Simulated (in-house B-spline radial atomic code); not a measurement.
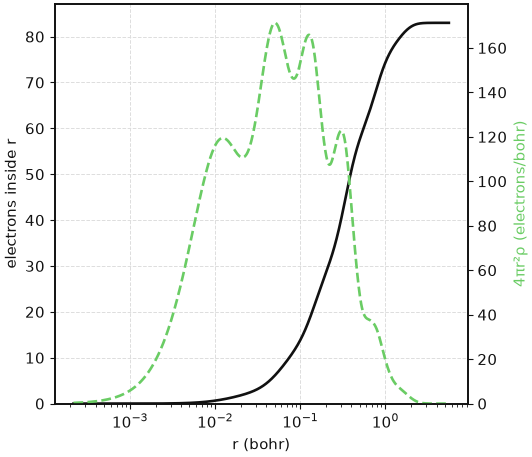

The U⁹⁺ ion in the configuration [Xe] 4f14 5d10 6s2 6p3 (high spin). All numbers are computed, not measured: non-relativistic RPBE, spin-polarised, spherical fractional occupations, point nucleus, basis-set limit (an in-house B-spline radial code).

The plot shows the number of electrons inside radius r (solid) and the radial density 4πr²ρ (dashed).

Q: What does the plot show?

Answer: The count levels off at 83 electrons. Half of them lie within 0.313 bohr, 90 % within 1.02 bohr and 99 % within 2.01 bohr. The radial density has minima at 0.021, 0.084 and 0.22 bohr, where the count stands at 1.9, 11.5 and 30.7; these part the shells that the density resolves.

The run behind this took 0.18 s of wall time on one thread (processor not recorded).
